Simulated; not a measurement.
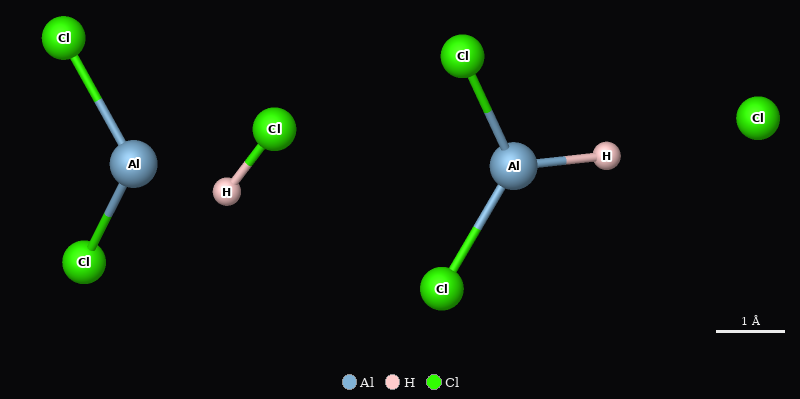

Two geometries of AlHCl$_{3}$ (multiplicity 2), drawn at one scale. One is the start of a relaxation, the other its converged end. The picture is a ball-and-stick view, seen at a tilt.

Method: UKS B3LYP/def2-SVP. Set-up: collinear spin; force threshold 0.03 eV/Å; at most 50 steps.

> Which of the two is the end point?

The left one is the relaxed one. The run was meant to prepare an end point of a later path (reaction) calculation, from a guessed geometry; whether the relaxed structure still is that end point isn't judged here. After 37 accepted moves (44 points after the start) the energy has fallen by 82.8 kJ/mol. Largest force component: 0.34 eV/Å at the start, 0.016 eV/Å at the end. The line search rejected the trial steps at points 7, 15, 17, 27, 33, 37, 41 of the run, counted from 0. A Cl atom moves most after the best rigid fit: 1.46 Å. Largest moves by element: Cl 1.46 Å, H 1.14 Å, Al 0.89 Å. Among the contacts that change: Al–H 1.564 → 2.912 Å, Cl–H 2.564 → 1.301 Å, Al–Cl 4.120 → 2.891 Å, Al–Cl 2.101 → 2.162 Å. New bonds form, among them: Cl–H (2.56 → 1.30 Å). Bonds break, among them: Al–H (1.56 → 2.91 Å). Bond angles that change, for instance: Cl–Al–Cl 121.1° → 116.8°.

Limits of the set-up: the start holds two separate molecules, 2.6 Å apart at their closest, whose relative position is a soft coordinate and is computed without a dispersion correction.

The B3LYP/def2-SVP relaxation behind this (5 atoms in its input) needed 90 s of wall time on 2 threads of AMD EPYC 7R32 (Zen 2), with a peak memory of 0.26 GiB. The command was `dft run input.yaml --threads 2 --pin off --max-ram 3072MiB --backend cpu --events-out ev --progress --plain --runs-dir out`. The host was shared, and the program was a development build.
